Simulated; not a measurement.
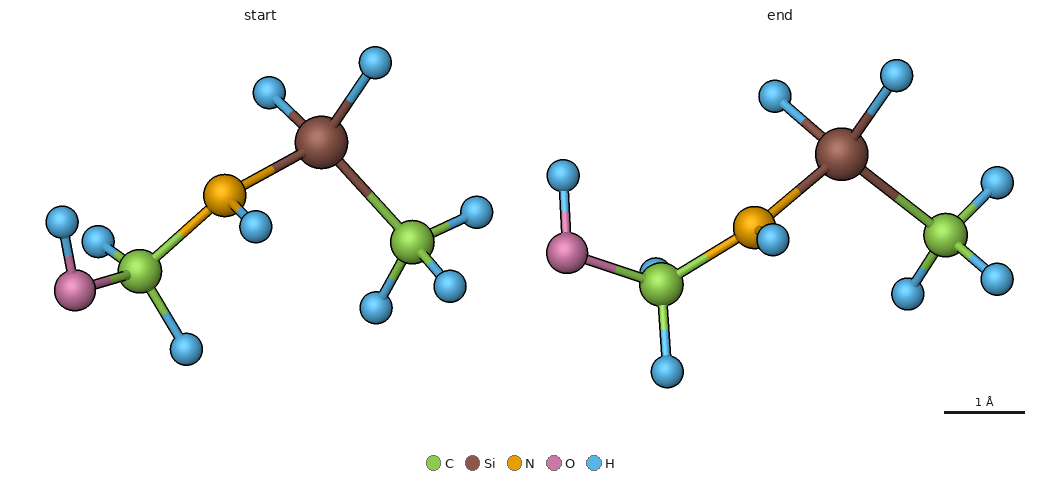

The structure of C₂H₉NOSi (coarse preliminary run) before (left) and after (right) a relaxation, at one scale.

A ball-and-stick model, seen at a tilt.

The start comes from a force field.

Method: RKS PBE-D4/def2-SVP.

Input file:
```yaml
crystal:
  periodic: [false, false, false]
  atoms:
    - {symbol: C, position_ang: [-1.854600, 0.112400, -0.773200]}
    - {symbol: Si, position_ang: [-0.532600, -1.040600, -0.504600]}
    - {symbol: N, position_ang: [0.568700, -0.428400, 0.601100]}
    - {symbol: C, position_ang: [1.474600, 0.754100, 0.385400]}
    - {symbol: O, position_ang: [2.246700, 0.870500, 1.487800]}
    - {symbol: H, position_ang: [-1.534000, 1.117900, -1.197400]}
    - {symbol: H, position_ang: [-2.404400, 0.386500, 0.150300]}
    - {symbol: H, position_ang: [-2.597800, -0.228000, -1.497400]}
    - {symbol: H, position_ang: [0.206200, -1.290300, -1.718300]}
    - {symbol: H, position_ang: [-1.044200, -2.299000, 0.088100]}
    - {symbol: H, position_ang: [0.126700, -0.307200, 1.532800]}
    - {symbol: H, position_ang: [2.046200, 0.660500, -0.488200]}
    - {symbol: H, position_ang: [0.746000, 1.678500, 0.287900]}
    - {symbol: H, position_ang: [2.539700, -0.015900, 1.674400]}
basis:
  gaussian: {orbitals: def2-SVP}
hamiltonian: {xc: pbe, dispersion: d4}
relax: {f_tol: 0.03, max_steps: 200}
```

Run as
```bash
dft run in.yaml --threads 4 --pin off --events-out ev --progress --plain --max-ram 10444MiB
```

> Summarise the run.

The largest move after the best rigid fit is that of H13, 0.92 Å. Largest moves by element: H 0.92 Å, O 0.61 Å, N 0.47 Å, C 0.32 Å, Si 0.20 Å. Among the contacts that change: C1–Si2 1.775 → 1.889 Å, Si2–N3 1.676 → 1.751 Å, C4–H12 1.048 → 1.121 Å, Si2–H9 1.443 → 1.510 Å. Among the angles between lasting bonds that change: Si2–N3–H11 110.8° → 119.5°, N3–C4–H13 104.8° → 112.4°, C4–N3–H11 107.0° → 113.8°. The energy falls by 0.814 eV in 12 accepted moves (13 points after the start). The largest force component goes from 4.5 to 0.019 eV/Å. The line search rejected the trial step at point 9 of the run, counted from 0. The forces were under the threshold at step 10 (counted from 0), but the run went on from there.

Time and hardware: the run behind this (14 atoms in its input) needed 13 s of wall time on 4 threads of Intel Xeon Platinum 8559C. The host was shared, so the time is rough. The program was a development build.
